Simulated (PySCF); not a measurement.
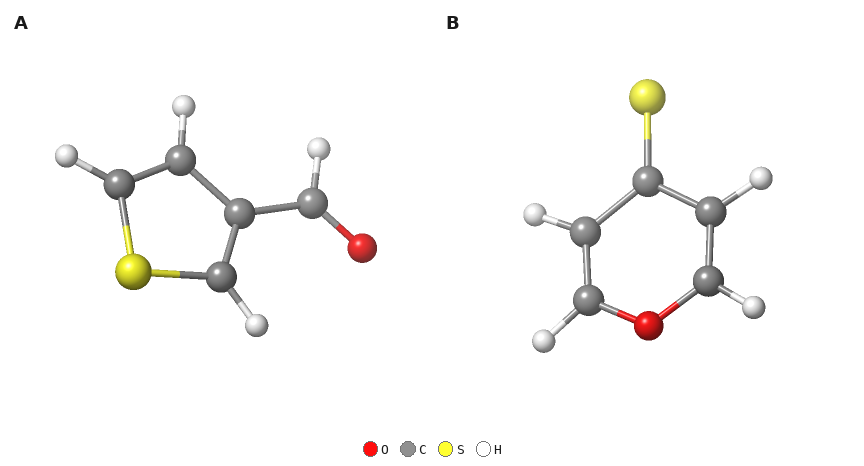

2 stationary structures of one formula. Geometries: PBE0-D3(BJ)/def2-SVP. Electronic energies: PBE0-D3(BJ)/def2-SVP (PySCF 2.14.0), without zero-point energy. No frequency run is at hand to confirm each as a minimum. Each is one conformer, not always the lowest.

Question: How are they related?

Answer: They are constitutional isomers of C5H4OS: A `O=Cc1ccsc1`, B `S=c1ccocc1`.

Question: Which is lowest in energy, and by how much?

Answer: A is lowest; B lies 0.444 eV above it.

Timing: of two timed runs behind this (PBE0-D3(BJ)/def2-SVP geometry optimisation; inputs of 11 atoms), the shorter took 22 s of wall time and the longer 35 s, on one thread (processor not recorded).
